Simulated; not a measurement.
# Match the bands to the compounds

SbSBr and SbSI in single layers of one structure, both from a PBE calculation by the program. They differ in one element alone, Br and I, which stand in one column of the periodic table. Each panel has its zero at its own valence-band top.

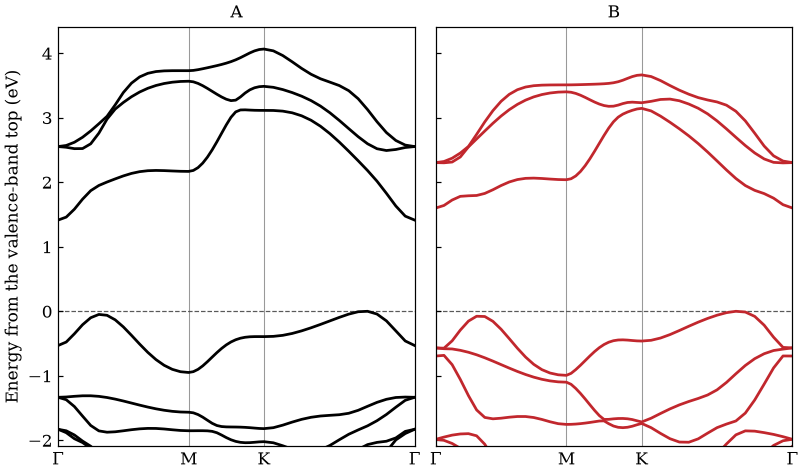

**Which panel shows which compound? The gap rises down the column in these runs.**

A is SbSBr and B is SbSI.

| compound | a (Å) | gap on the path (eV) | kind | valence top | conduction bottom |
| --- | --- | --- | --- | --- | --- |
| SbSBr | 3.93 | 1.41 | indirect | between Γ and K (about 31 % of the way from Γ) | Γ |
| SbSI | 4.02 | 1.60 | indirect | between Γ and K (about 38 % of the way from Γ) | Γ |

Both gaps are indirect on this path. Spin–orbit coupling is left out, which matters most for the heaviest of them.

Run times and hardware (SCF, bands and DOS, PBE-D3(BJ), 3 atoms, k-mesh 12×12×1, cutoff 420 eV), on shared hosts:

| formula | hardware | wall time |
| --- | --- | --- |
| SbSBr | 2 threads of Arm Neoverse V2 | 9.2 s |
| SbSI | 4 threads of Arm Neoverse V2 | 11 s |
